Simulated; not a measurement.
# Be3CCl2: from a guess to a relaxed structure

Aim: relax a trial structure of Be3CCl2 and see where it ends.

Method: DFT PBE, scalar-relativistic, plane waves, PAW.

1 further run of the same task is left out (it didn't finish).

## Step 1: The structure to begin with

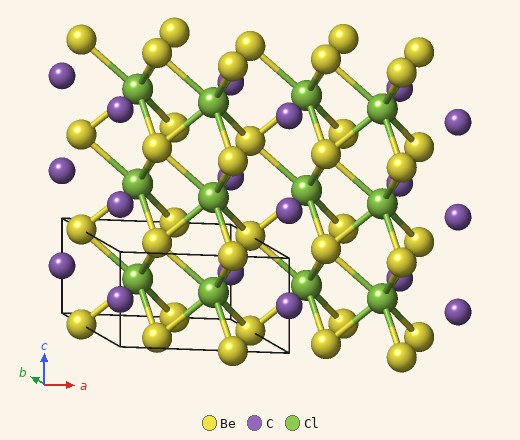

The starting structure, seen slightly off an axis (beryllium yellow, carbon purple, chlorine green). 2×1×3 cells are drawn. Atoms on the faces are drawn again on the opposite ones.

Structure file:

```cif
data_structure
_symmetry_space_group_name_H-M 'P 1'
_symmetry_Int_Tables_number 1
_cell_length_a 5.3577
_cell_length_b 5.3577
_cell_length_c 3.0314
_cell_angle_alpha 90.000
_cell_angle_beta 90.000
_cell_angle_gamma 120.000
_cell_volume 75.36
loop_
_atom_site_label
_atom_site_type_symbol
_atom_site_fract_x
_atom_site_fract_y
_atom_site_fract_z
_atom_site_occupancy
Be1 Be 0.00000 0.66667 0.00000 1
Be2 Be 0.66667 0.00000 0.00000 1
Be3 Be 0.33333 0.33333 0.00000 1
C1 C 0.00000 0.00000 0.50000 1
Cl1 Cl 0.66667 0.33333 0.50000 1
Cl2 Cl 0.33333 0.66667 0.50000 1
```

Recipe of the guess: ordered mixture on the anion sites of tungsten carbide (P-62m, No. 189). Lengths come from tabulated atomic sizes and are only a guess.

## Step 2: A first look at the guess

input.yaml reads:

```yaml
crystal:
  lattice:
    - [5.35768424, 0.0, 0.0]
    - [-2.67884212, 4.63989066, 0.0]
    - [0.0, 0.0, 3.03139523]
  atoms:
    - { symbol: Be, position: [0.0, 0.66666667, 0.0] }
    - { symbol: Be, position: [0.66666667, 0.0, 0.0] }
    - { symbol: Be, position: [0.33333333, 0.33333333, 0.0] }
    - { symbol: C, position: [0.0, 0.0, 0.5] }
    - { symbol: Cl, position: [0.66666667, 0.33333333, 0.5] }
    - { symbol: Cl, position: [0.33333333, 0.66666667, 0.5] }
basis:
  ecutwfc: 420
kpoints:
  mp_grid: { grid: [6, 6, 6] }
hamiltonian:
  xc: pbe
scf:
  occupations: { method: gaussian, width: 0.1 }
  lower_state_search: "off"
output:
  forces: true
  stress: true
  eigenvalues: true
```

Launch:

```console
$ dft run input.yaml --threads 1 --pin off --max-ram 2048MiB --backend cpu --events-out ev --progress --plain --runs-dir out
```

Standard output, shortened:

```text
Warning: RAYON_NUM_THREADS=1 ignored (pool sized by the plan → 1); use --threads N
[...]
Pseudopotentials: kind: paw
Pseudopotential: Be, paw, valence charge 2, recommended cutoff 420 eV (normal), Be.paw
Pseudopotential: C, paw, valence charge 4, recommended cutoff 420 eV (normal), C.paw
Pseudopotential: Cl, paw, valence charge 7, recommended cutoff 420 eV (normal), Cl.paw
Functional definition: PBE
[...]
Crystal: 6 atoms, lattice volume = 75.358 Å³
Basis set: ecut = 420 eV, 1493 PW (Γ), exchange–correlation on 72×72×48 points (8 copies of the dense FFT grid, shifted against one another)
Bands: 18, of which v1, the nominal top of the filled ones, is band 12 counted from 1 (11 counted from 0)
Symmetry: 12 space group operations
[...]
--- Forces (eV/Å), atoms counted from 1 ---
  atom   1  Be    -1.51998328     2.63268827     0.00000000
  atom   2  Be     3.03996656     0.00000000     0.00000000
  atom   3  Be    -1.51998328    -2.63268827    -0.00000000
  atom   4  C      0.00000000    -0.00000000    -0.00000000
  atom   5  Cl     0.00000000     0.00000000    -0.00000000
  atom   6  Cl    -0.00000000    -0.00000000     0.00000000
[...]
--- Stress (GPa, compression-positive) ---
       -1.324039      -0.000000      -0.000000
       -0.000000      -1.324039      -0.000000
       -0.000000      -0.000000     -18.828429
  P = ⅓ Tr σ = -7.1588 GPa (-71.588 kbar)
--- Band table (eV; the first three rows and the last of 28) ---
  k-point 0: bands = ["-11.7429", "-10.5502", "-1.5945", "-1.0221", "-1.0221", "0.9045", "0.9045", "2.2071", "3.3135", "6.6936", "6.6936", "8.1579", "9.6632", "10.9249", "12.6843", "12.6843", "12.7816", "12.7816"]
[...]
```

Wall time 4.2 s (1 thread of Arm Neoverse V1, shared host); peak memory 0.34 GiB.

Read-out: pressure -7.2 GPa, largest force 3.04 eV/Å, gap on this mesh none (metal). A cheap, loose relaxation comes first.

## Step 3: Rough relaxation on the coarse mesh

Edit input.yaml of step 2 so:

```diff
@@ -25 +25,6 @@
   eigenvalues: true
+relax:
+  adjacent_minimum: "off"
+  f_tol: 0.04
+  max_steps: 70
+  cell: { stress_tol: 0.4 }
```

Launch:

```console
$ dft run input.yaml --threads 1 --pin off --max-ram 2048MiB --backend cpu --events-out ev --progress --plain --runs-dir out
```

Standard output:

```text
Warning: RAYON_NUM_THREADS=1 ignored (pool sized by the plan → 1); use --threads N
Engine: dft, aarch64-unknown-linux-gnu
Pseudopotentials: kind: paw
Pseudopotential: Be, paw, valence charge 2, recommended cutoff 420 eV (normal), Be.paw
Pseudopotential: C, paw, valence charge 4, recommended cutoff 420 eV (normal), C.paw
Pseudopotential: Cl, paw, valence charge 7, recommended cutoff 420 eV (normal), Cl.paw
Functional definition: PBE
  parameter kappa = 0.804
  parameter beta = 0.06672455060314922
  exchange = pbe_x(kappa = kappa, mu = beta*pi^2/3)
  correlation = pbe_c(beta = beta)
Crystal: 6 atoms, lattice volume = 75.358 Å³
Basis set: ecut = 420 eV, 1493 PW (Γ), exchange–correlation on 72×72×48 points (8 copies of the dense FFT grid, shifted against one another)
Bands: 18, of which v1, the nominal top of the filled ones, is band 12 counted from 1 (11 counted from 0)
Symmetry: 12 space group operations
Space group: P-62m (ITA 189), of the structure as read, at distance tolerance 4.2e-5 Å
k-points: 28 of 216 (time reversal used)
Non-local potential: Be, projectors of the file, l = 0: 2, l = 1: 2, l = 2: 1
Non-local potential: C, projectors of the file, l = 0: 2, l = 1: 2, l = 2: 1
Non-local potential: Cl, projectors of the file, l = 0: 2, l = 1: 2, l = 2: 2
PAW form: soft (Blöchl's): semilocal exchange-correlation on the pseudo side does not see the compensation charge
PAW one-centre angular grid: Be, 110 points (default); XC on 64 Gauss nodes
PAW one-centre angular grid: C, 110 points (default); XC on 64 Gauss nodes
PAW one-centre angular grid: Cl, 110 points (default); XC on 64 Gauss nodes
Initial density: superposition of atomic densities (neutral atoms: chi_scale 0, normalization atom), corrected by the library's trained network
Initial wavefunctions: pseudopotential atomic-orbital guess
Functional: x = pbe(κ = 0.804, μ = 0.2195149727645171), c = pbe(β = 0.06672455060314922)
SCF iter   1: F=—  HF=-2682.717683 eV  |F-HF|=—  |Δ(HF+E_count)|=         —  Δρ=8.78e-3  dr2=1.64e-1  ethr=1.77e-3  ⟨swp⟩=6.9  Hψ=2785  notcnv=0
preconditioner: auto → none  [metal: Δε(μ)=0.074 eV  Ē_g=10.775 eV  σ=0.100 eV  W_gap=0.40  n_scr=8 (ndim 8)  ℏωp=21.0 eV  f_vac=0.000  D(μ)=1.55/eV (n_scr^D=6)  sad-step TF]
SCF iter   2: F=—  HF=-2682.699968 eV  |F-HF|=—  |Δ(HF+E_count)|=   1.77e-2  Δρ=6.31e-3  dr2=9.37e-2  ethr=6.82e-4  ⟨swp⟩=1.0  Hψ=728  notcnv=0
SCF iter   3: F=—  HF=-2682.680423 eV  |F-HF|=—  |Δ(HF+E_count)|=   1.95e-2  Δρ=1.16e-3  dr2=1.45e-3  ethr=3.91e-4  ⟨swp⟩=2.4  Hψ=683  notcnv=0
SCF iter   4: F=—  HF=-2682.680279 eV  |F-HF|=—  |Δ(HF+E_count)|=   1.44e-4  Δρ=4.24e-4  dr2=6.50e-5  ethr=6.03e-6  ⟨swp⟩=2.2  Hψ=934  notcnv=0  defer=26
SCF iter   5: F=—  HF=-2682.680236 eV  |F-HF|=—  |Δ(HF+E_count)|=   4.29e-5  Δρ=6.70e-5  dr2=4.97e-6  ethr=2.71e-7  ⟨swp⟩=2.9  Hψ=781  notcnv=0  defer=34
SCF iter   6: F=—  HF=-2682.680235 eV  |F-HF|=—  |Δ(HF+E_count)|=   1.15e-6  Δρ=1.40e-5  dr2=2.29e-7  ethr=2.07e-8  ⟨swp⟩=2.4  Hψ=796  notcnv=0  defer=34
SCF iter   7: F=-2682.680235 eV  HF=-2682.680235 eV  |F-HF|=2.90e-9  |Δ(HF+E_count)|=   2.61e-8  Δρ=1.60e-6  dr2=4.02e-9  ethr=4.17e-10  ⟨swp⟩=7.1  Hψ=2026  notcnv=0
SCF 1 converged in 7 iterations: F = -2682.680235 eV  dr2 = 4.02e-9
relax step   1: F+E_penalty+E_count = -2682.68023495 eV  Δ(F+E_penalty+E_count) = +0.000e0 eV  max|allowed force component| = 3.040e0 eV/Å  Δτ_max = 0.0000 Å  P = -7.159 GPa  Ω = 75.358 Å³  (7 SCF iters, dr2 threshold 1.00e-7 eV, accepted)
Crystal: 6 atoms, lattice volume = 71.898 Å³
Basis set: ecut = 420 eV, 1431 PW (Γ), exchange–correlation on 72×72×48 points (8 copies of the dense FFT grid, shifted against one another)
Initial density: handed on by an earlier stage of this run
Initial wavefunctions: those handed on with the density
SCF iter   1: F=—  HF=-2685.139433 eV  |F-HF|=—  |Δ(HF+E_count)|=         —  Δρ=2.86e-2  dr2=1.28e0  ethr=3.10e-3  ⟨swp⟩=5.8  Hψ=2746  notcnv=0
preconditioner: auto → none  [insulator: Δε(μ)=0.118 eV  Ē_g=11.165 eV  σ=0.100 eV  W_gap=0.58  n_scr=8 (ndim 8)  ℏωp=21.5 eV  f_vac=0.000  D(μ)=0.53/eV (n_scr^D=0)  ε∞_Penn≈4.7]
SCF iter   2: F=—  HF=-2685.251160 eV  |F-HF|=—  |Δ(HF+E_count)|=   1.12e-1  Δρ=3.96e-2  dr2=2.42e0  ethr=3.10e-3  ⟨swp⟩=2.3  Hψ=1058  notcnv=0  defer=35
SCF iter   3: F=—  HF=-2684.893597 eV  |F-HF|=—  |Δ(HF+E_count)|=   3.58e-1  Δρ=8.06e-3  dr2=5.44e-2  ethr=3.10e-3  ⟨swp⟩=2.0  Hψ=855  notcnv=1  defer=30
SCF iter   4: F=—  HF=-2684.898828 eV  |F-HF|=—  |Δ(HF+E_count)|=   5.23e-3  Δρ=5.45e-3  dr2=7.36e-2  ethr=2.27e-4  ⟨swp⟩=2.4  Hψ=760  notcnv=0  defer=29
SCF iter   5: F=—  HF=-2684.885801 eV  |F-HF|=—  |Δ(HF+E_count)|=   1.30e-2  Δρ=2.22e-3  dr2=1.28e-2  ethr=2.27e-4  ⟨swp⟩=1.9  Hψ=538  notcnv=0  defer=29
SCF iter   6: F=—  HF=-2684.883036 eV  |F-HF|=—  |Δ(HF+E_count)|=   2.76e-3  Δρ=7.21e-4  dr2=1.25e-3  ethr=5.32e-5  ⟨swp⟩=1.4  Hψ=642  notcnv=0  defer=29
SCF iter   7: F=—  HF=-2684.882763 eV  |F-HF|=—  |Δ(HF+E_count)|=   2.73e-4  Δρ=1.49e-4  dr2=5.48e-5  ethr=5.20e-6  ⟨swp⟩=1.8  Hψ=596  notcnv=0  defer=29
SCF iter   8: F=—  HF=-2684.882756 eV  |F-HF|=—  |Δ(HF+E_count)|=   7.55e-6  Δρ=2.53e-5  dr2=1.45e-6  ethr=2.28e-7  ⟨swp⟩=2.0  Hψ=575  notcnv=0  defer=29
SCF iter   9: F=-2684.882756 eV  HF=-2684.882756 eV  |F-HF|=8.06e-10  |Δ(HF+E_count)|=   1.49e-7  Δρ=1.98e-6  dr2=1.74e-9  ethr=2.50e-9  ⟨swp⟩=8.6  Hψ=2409  notcnv=0
SCF 2 converged in 9 iterations: F = -2684.882756 eV  dr2 = 1.74e-9
relax step   2: F+E_penalty+E_count = -2684.88275579 eV  Δ(F+E_penalty+E_count) = -2.203e0 eV  max|allowed force component| = 3.222e0 eV/Å  Δτ_max = 0.1950 Å  P = -4.702 GPa  Ω = 71.898 Å³  energy of the carried Pulay correction = +1.751e-3 eV  (9 SCF iters, dr2 threshold 6.00e-7 eV, accepted)
Crystal: 6 atoms, lattice volume = 70.101 Å³
Basis set: ecut = 420 eV, 1371 PW (Γ), exchange–correlation on 72×72×48 points (8 copies of the dense FFT grid, shifted against one another)
iter 1 solved again at ethr=2.96e-3 eV; its pass at ethr=3.10e-3 eV (dr2=7.10e-1 eV) is discarded
SCF iter   1: F=—  HF=-2686.868846 eV  |F-HF|=—  |Δ(HF+E_count)|=         —  Δρ=2.46e-2  dr2=7.12e-1  ethr=2.96e-3  ⟨swp⟩=1.0  Hψ=3512  notcnv=0
preconditioner: auto → none  [metal: Δε(μ)=0.004 eV  Ē_g=11.254 eV  σ=0.100 eV  W_gap=0.02  n_scr=8 (ndim 8)  ℏωp=21.7 eV  f_vac=0.000  D(μ)=2.14/eV (n_scr^D=14)]
SCF iter   2: F=—  HF=-2686.770117 eV  |F-HF|=—  |Δ(HF+E_count)|=   9.87e-2  Δρ=1.02e-2  dr2=1.11e-1  ethr=2.96e-3  ⟨swp⟩=1.2  Hψ=515  notcnv=0
SCF iter   3: F=—  HF=-2686.747445 eV  |F-HF|=—  |Δ(HF+E_count)|=   2.27e-2  Δρ=2.77e-3  dr2=1.11e-2  ethr=4.63e-4  ⟨swp⟩=1.6  Hψ=787  notcnv=0  defer=5
SCF iter   4: F=—  HF=-2686.744744 eV  |F-HF|=—  |Δ(HF+E_count)|=   2.70e-3  Δρ=9.19e-4  dr2=1.00e-3  ethr=4.63e-5  ⟨swp⟩=1.8  Hψ=652  notcnv=0  defer=5
SCF iter   5: F=—  HF=-2686.744521 eV  |F-HF|=—  |Δ(HF+E_count)|=   2.23e-4  Δρ=2.17e-4  dr2=5.11e-5  ethr=4.18e-6  ⟨swp⟩=2.0  Hψ=702  notcnv=0  defer=5
SCF iter   6: F=—  HF=-2686.744517 eV  |F-HF|=—  |Δ(HF+E_count)|=   4.01e-6  Δρ=4.84e-5  dr2=2.12e-6  ethr=2.13e-7  ⟨swp⟩=2.0  Hψ=753  notcnv=0  defer=5
SCF iter   7: F=-2686.744516 eV  HF=-2686.744517 eV  |F-HF|=2.03e-7  |Δ(HF+E_count)|=   3.00e-7  Δρ=1.54e-5  dr2=2.60e-7  ethr=2.50e-9  ⟨swp⟩=8.0  Hψ=2370  notcnv=0
SCF 3 converged in 7 iterations: F = -2686.744516 eV  dr2 = 2.60e-7
relax step   3: F+E_penalty+E_count = -2686.74451632 eV  Δ(F+E_penalty+E_count) = -1.862e0 eV  max|allowed force component| = 2.046e0 eV/Å  Δτ_max = 0.1950 Å  P = -0.308 GPa  Ω = 70.101 Å³  energy of the carried Pulay correction = +2.693e-3 eV  (7 SCF iters, dr2 threshold 6.00e-7 eV, accepted)
[... 10 lines left out ...]
relax step   4: F+E_penalty+E_count = -2687.63003914 eV  Δ(F+E_penalty+E_count) = -8.855e-1 eV  max|allowed force component| = 5.799e-1 eV/Å  Δτ_max = 0.1950 Å  P = +6.016 GPa  Ω = 71.221 Å³  energy of the carried Pulay correction = +2.103e-3 eV  (7 SCF iters, dr2 threshold 6.00e-7 eV, accepted)
[... 10 lines left out ...]
relax step   5: F+E_penalty+E_count = -2687.29729108 eV  Δ(F+E_penalty+E_count) = +3.327e-1 eV  max|allowed force component| = 2.573e0 eV/Å  Δτ_max = 0.1574 Å  P = -1.037 GPa  Ω = 82.186 Å³  energy of the carried Pulay correction = -3.230e-3 eV  (6 SCF iters, dr2 threshold 6.00e-7 eV, rejected (line search))
[... 12 lines left out ...]
relax step   6: F+E_penalty+E_count = -2687.75641506 eV  Δ(F+E_penalty+E_count) = -1.264e-1 eV  max|allowed force component| = 4.388e-1 eV/Å  Δτ_max = 0.0248 Å  P = +0.788 GPa  Ω = 75.728 Å³  energy of the carried Pulay correction = -1.828e-4 eV  (7 SCF iters, accepted)
[... 12 lines left out ...]
relax step   7: F+E_penalty+E_count = -2687.77553344 eV  Δ(F+E_penalty+E_count) = -1.912e-2 eV  max|allowed force component| = 1.724e-1 eV/Å  Δτ_max = 0.0328 Å  P = +0.475 GPa  Ω = 77.070 Å³  energy of the carried Pulay correction = -8.372e-4 eV  (6 SCF iters, dr2 threshold 6.00e-7 eV, accepted)
[... 13 lines left out ...]
relax step   8: F+E_penalty+E_count = -2687.77763794 eV  Δ(F+E_penalty+E_count) = -2.104e-3 eV  max|allowed force component| = 1.281e-2 eV/Å  Δτ_max = 0.0052 Å  P = +0.035 GPa  Ω = 77.438 Å³  energy of the carried Pulay correction = -1.015e-3 eV  (6 SCF iters, dr2 threshold 6.00e-7 eV, accepted)
[... 13 lines left out ...]
relax step   9: F+E_penalty+E_count = -2687.77798550 eV  Δ(F+E_penalty+E_count) = -3.476e-4 eV  max|allowed force component| = 3.778e-3 eV/Å  Δτ_max = 0.0002 Å  P = +0.036 GPa  Ω = 77.363 Å³  energy of the carried Pulay correction = -9.784e-4 eV  (6 SCF iters, dr2 threshold 6.00e-7 eV, accepted)
Basis set: ecut = 420 eV, 1533 PW (Γ), exchange–correlation on 80×80×40 points (8 copies of the dense FFT grid, shifted against one another)
Initial wavefunctions: pseudopotential atomic-orbital guess (no wavefunctions were taken with the density)
iter 1 solved again at ethr=2.25e-6 eV; its pass at ethr=3.10e-3 eV (dr2=5.39e-4 eV) is discarded
SCF iter   1: F=—  HF=-2687.782097 eV  |F-HF|=—  |Δ(HF+E_count)|=         —  Δρ=2.45e-4  dr2=7.85e-6  ethr=2.25e-6  ⟨swp⟩=2.0  Hψ=3916  notcnv=0
preconditioner: auto → none  [insulator: Δε(μ)=0.672 eV  Ē_g=10.489 eV  σ=0.100 eV  W_gap=1.00  n_scr=12 (ndim 8)  ℏωp=20.7 eV  f_vac=0.000  D(μ)=0.00/eV (n_scr^D=0)  ε∞_Penn≈4.9]
SCF iter   2: F=—  HF=-2687.782075 eV  |F-HF|=—  |Δ(HF+E_count)|=   2.17e-5  Δρ=1.21e-4  dr2=1.30e-6  ethr=3.27e-8  ⟨swp⟩=2.0  Hψ=782  notcnv=0
SCF iter   3: F=—  HF=-2687.782085 eV  |F-HF|=—  |Δ(HF+E_count)|=   9.83e-6  Δρ=2.73e-5  dr2=7.77e-8  ethr=5.41e-9  ⟨swp⟩=2.0  Hψ=765  notcnv=0
iter 4 did not close the SCF: its close was put off for the readings that it lacked (scf_convergence_deferred on its scf_iter line)
SCF iter   4: F=-2687.782085 eV  HF=-2687.782085 eV  |F-HF|=1.38e-9  |Δ(HF+E_count)|=   5.14e-7  Δρ=1.58e-6  dr2=4.97e-10  ethr=3.24e-10  ⟨swp⟩=2.0  Hψ=780  notcnv=0
iter 5 did not close the SCF: its close was put off for the readings that it lacked (scf_convergence_deferred on its scf_iter line)
SCF iter   5: F=-2687.782085 eV  HF=-2687.782085 eV  |F-HF|=9.55e-12  |Δ(HF+E_count)|=   1.47e-9  Δρ=1.85e-7  dr2=1.08e-11  ethr=2.07e-12  ⟨swp⟩=2.0  Hψ=789  notcnv=0
SCF iter   6: F=-2687.782085 eV  HF=-2687.782085 eV  |F-HF|=1.82e-12  |Δ(HF+E_count)|=  1.55e-11  Δρ=1.90e-8  dr2=1.53e-13  ethr=1.00e-12  ⟨swp⟩=1.9  Hψ=1328  notcnv=0
SCF 10 converged in 6 iterations: F = -2687.782085 eV  dr2 = 1.53e-13
relax step  10: F+E_penalty+E_count = -2687.78208542 eV  Δ(F+E_penalty+E_count) = -4.100e-3 eV  max|allowed force component| = 3.352e-3 eV/Å  Δτ_max = 0.0000 Å  P = +0.095 GPa  Ω = 77.363 Å³  stress off target by 1.12e-1 GPa  SCF on the basis re-selected at this cell (its energy is not comparable with the rows above)  (6 SCF iters)
basis re-selected at this cell: Δ(F+E_penalty+E_count) = -4.100e-3 eV, ΔP = +0.059 GPa vs the last step (what re-selecting the basis moved, of the pressure what is left beyond the Pulay correction that the steps carried, after the strain that the cell walked since its last selection, with what the two solves' SCF thresholds leave and, on support functions, any second-order correction that the steps lacked; it is no measure of the basis error at this ecutwfc). The dense FFT grid was sized anew with the basis: this SCF ran on 40×40×20 points, the steps before it on 36×36×24, so part of this shift can come from that change (see relax.cell in the input reference). This SCF's stress stands 1.12e-1 GPa from its target on what of the cell is left free (relax.cell.stress_tol is 4.00e-1 GPa) and its largest allowed force component is 3.35e-3 eV/Å (relax.f_tol is 4.00e-2 eV/Å): within both
SCF converged after 6 iterations
Free energy (F): -2687.782085 eV
Harris-Foulkes:  -2687.782085 eV  (|F-HF|=1.82e-12)
Internal energy: -2687.782085 eV  (E = F + TS)
E sigma→0 (E₀):  -2687.782085 eV
Entropy (-TS):   -0.000000 eV (-0.000 meV/atom)
Fermi energy:    6.395326 eV
--- Per-component energies (eV) ---
  E_band       = -0.750398
  E_kinetic    = 469.274888
  E_local      = -530.743077  (includes V_loc(G=0)·N_el)
  E_nonlocal   = 96.275605
  E_hartree    = 165.810217
  E_xc         = -319.738958
  E_vxc        = -363.748458  (∫ρ·V_xc dr)
  E_paw        = -1595.309205  (= ΣΔE_a)
  E_vpaw       = -3.429985  (= ΣTr[D̂ρ^β])
  E_aug_tail   = 0.000187  (compensation charges beyond the density's cutoff)
  E_ewald      = -973.351743
  E_smearing   = -0.000000  (= −TS)
  E_closure    = 0.000000  (closes the sum)
  Σ components = -2687.782085   (vs F -2687.782085, Δ=0.00e0)
--- Forces (eV/Å), atoms counted from 1 ---
  atom   1  Be     0.00167601    -0.00290294    -0.00000000
  atom   2  Be    -0.00335202    -0.00000000    -0.00000000
  atom   3  Be     0.00167601     0.00290294     0.00000000
  atom   4  C      0.00000000     0.00000000    -0.00000000
  atom   5  Cl     0.00000000     0.00000000    -0.00000000
  atom   6  Cl     0.00000000    -0.00000000    -0.00000000
  max |Σ_I F_I| component: 4.14e-17 eV/Å
--- Stress (GPa, compression-positive) ---
        0.111595      -0.000000      -0.000000
       -0.000000       0.111595      -0.000000
       -0.000000      -0.000000       0.061050
  P = ⅓ Tr σ = 0.0947 GPa (0.947 kbar)
--- Band table (eV; the first three rows and the last of 28) ---
  k-point 0: bands = ["-10.3586", "-9.4334", "-5.7892", "0.2681", "0.2681", "0.6802", "0.6802", "4.6653", "4.6653", "4.9888", "5.9664", "6.0670", "7.6503", "11.6375", "11.6375", "12.2045", "12.2045", "13.0404"]
  k-point 1: bands = ["-10.0556", "-9.1548", "-5.4268", "0.5958", "0.5958", "1.0398", "1.0398", "3.0164", "3.9959", "4.2902", "4.8583", "4.8583", "8.6422", "10.8682", "10.8682", "11.3243", "11.3243", "14.9597"]
  k-point 2: bands = ["-9.3251", "-8.4973", "-4.3938", "0.1356", "1.1905", "1.3850", "1.3850", "1.7636", "2.0044", "2.0044", "5.3073", "5.3073", "8.6136", "8.6136", "9.5285", "9.5285", "10.0933", "14.9404"]
  k-point 27: bands = ["-8.4759", "-8.4759", "-3.6543", "-1.1219", "-0.0886", "-0.0886", "2.1838", "2.1838", "2.3048", "4.2403", "5.1679", "5.1679", "7.6036", "7.6036", "7.7610", "11.2000", "11.2000", "13.1960"]
--- Relaxed structure (9 steps of the walk, 8 accepted, 1 SCFs on fresh bases) ---
  F+E_penalty+E_count = -2687.78208542 eV   max|allowed force component| = 3.352e-3 eV/Å   (the final SCF, on the basis selected at the relaxed cell)
  cell:  # Å, volume = 77.3629 Å³
    - [5.654378840105702, -3.664373367336111e-33, 4.071525963706792e-35]
    - [-2.827189420052851, 4.896835718152726, -1.968041701474416e-18]
    - [2.3036826786949436e-35, -1.2857872448290237e-18, 2.794036406327342]
  atoms:
    - { symbol: Be, position: [5.551115123125783e-17, 0.7855905345092244, 3.3681635859522994e-18] }
    - { symbol: Be, position: [0.7855905345092242, 9.969910089690898e-19, -2.031725657887358e-34] }
    - { symbol: Be, position: [0.21440946549077564, 0.2144094654907756, -3.3681635859522975e-18] }
    - { symbol: C, position: [1.078605508669119e-18, 9.969910089690886e-19, 0.5] }
    - { symbol: Cl, position: [0.6666666666666667, 0.33333333333333337, 0.5] }
    - { symbol: Cl, position: [0.33333333333333337, 0.6666666666666667, 0.5] }
```

It took 50 s on 1 thread of Arm Neoverse V1, shared host; peak memory 0.36 GiB.

Relaxation path:

```
step  E - E(step 1) (eV/cell)  largest force component (eV/Å)  pressure (GPa)  volume (Å³)
   1                   0.0000                          3.0400           -7.16        75.36
   2                  -2.2025                          3.2219           -4.70        71.90
   3                  -4.0643                          2.0460           -0.31        70.10
   4                  -4.9498                          0.5799            6.02        71.22
   5                  -4.6171                          2.5729           -1.04        82.19
   6                  -5.0762                          0.4388            0.79        75.73
   7                  -5.0953                          0.1724            0.47        77.07
   8                  -5.0974                          0.0128            0.03        77.44
   9                  -5.0978                          0.0038            0.04        77.36
  10                  -5.1019                          0.0034            0.09        77.36
```

Step 1 is the start. Step 10 repeats the geometry before it on a plane-wave basis chosen anew for that cell, so its energy need not be comparable with the rows above. Step 5 was tried and not accepted.

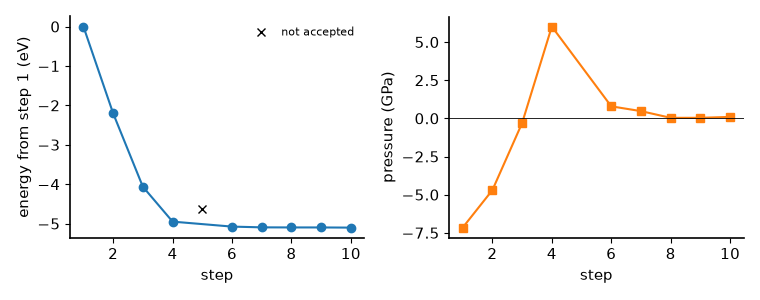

Energy and pressure along the relaxation.

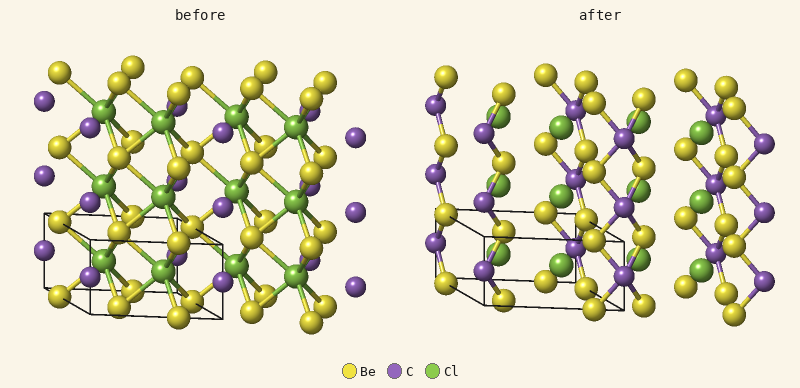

The structure before (left) and after (right) the relaxation, drawn at the same scale.

|  | before | after | change |
| --- | --- | --- | --- |
| a (Å) | 5.358 | 5.654 | +5.5 % |
| b (Å) | 5.358 | 5.654 | +5.5 % |
| c (Å) | 3.031 | 2.794 | -7.8 % |
| volume (Å³/atom) | 12.56 | 12.89 | +2.7 % |
| shortest distance (Å) | 2.342 | 1.850 | -21.0 % |
| space group (0.01 Å) | P-62m | P-62m | same |

The run keeps the 12 symmetry operations of the start, so it could not have lowered the symmetry.

(Part 1 of 2 ends here.)
